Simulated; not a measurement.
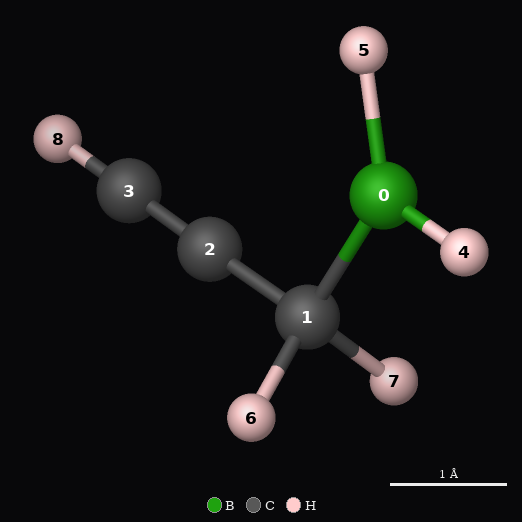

The picture shows the input geometry. Atoms are numbered from 0, in the order of the input.

Input:

```yaml
crystal:
  periodic: [false, false, false]
  atoms:
    - {symbol: B, position_ang: [-0.406477, 0.849941, -0.884683]}
    - {symbol: C, position_ang: [0.320748, -0.383383, -0.440631]}
    - {symbol: C, position_ang: [0.156021, -0.430659, 0.753913]}
    - {symbol: C, position_ang: [0.007541, -0.452228, 1.746421]}
    - {symbol: H, position_ang: [-0.267714, 0.882894, -1.872815]}
    - {symbol: H, position_ang: [-1.082345, 1.741074, -0.276706]}
    - {symbol: H, position_ang: [1.471170, -0.366303, -0.699250]}
    - {symbol: H, position_ang: [-0.075214, -1.369346, -0.952191]}
    - {symbol: H, position_ang: [-0.123731, -0.471989, 2.625941]}
basis:
  gaussian: {orbitals: def2-SVP}
hamiltonian: {xc: pbe, dispersion: d4}
relax: {f_tol: 0.03, max_steps: 250}
```

It was started with:

```sh
dft run in.yaml --threads 2 --pin off --events-out ev --progress --plain --max-ram 4352MiB
```

Result (its end):

```
918 factors; their error is unknown
mean field -3857.51263742 eV, -141.7609747093 hartree, gradient 1.3e-5 eV, S^2 0.000000; 1 other end points of the search recorded, 0 dependent functions left out
the calculation of the forces begins
reference -3857.51267025 eV, -141.7609759157 hartree; 14, 14 occupied and 67, 67 virtual orbitals, 918 factors
Total energy: -3857.64496260 eV, -141.7658375700 hartree
Atom 0 at    -0.396287     0.905679    -1.168957 Å, force    -0.006047     0.009412    -0.000115 eV/Å
Atom 1 at     0.289923    -0.327096    -0.478398 Å, force    -0.004201     0.005606     0.000937 eV/Å
Atom 2 at     0.159215    -0.488672     0.962416 Å, force     0.006309    -0.007070    -0.009793 eV/Å
Atom 3 at     0.037069    -0.605832     2.173434 Å, force     0.002106    -0.004185     0.003732 eV/Å
Atom 4 at    -0.274915     1.019423    -2.375283 Å, force     0.000615    -0.000131    -0.004206 eV/Å
Atom 5 at    -1.031628     1.733165    -0.546049 Å, force     0.002557    -0.003313    -0.002307 eV/Å
Atom 6 at     1.365221    -0.292916    -0.787082 Å, force    -0.004000    -0.004515     0.005877 eV/Å
Atom 7 at    -0.079290    -1.232053    -1.023587 Å, force     0.004374     0.001271     0.007017 eV/Å
Atom 8 at    -0.069309    -0.711697     3.243504 Å, force    -0.001714     0.002925    -0.001143 eV/Å
Dipole moment:     0.078792    -0.088289    -0.130489 e Å
```

Timing: the run behind this (9 atoms in its input) took 18 s of wall time on 2 threads of Intel Xeon Platinum 8259CL. The host was shared, so the time is rough. The program was a development build.
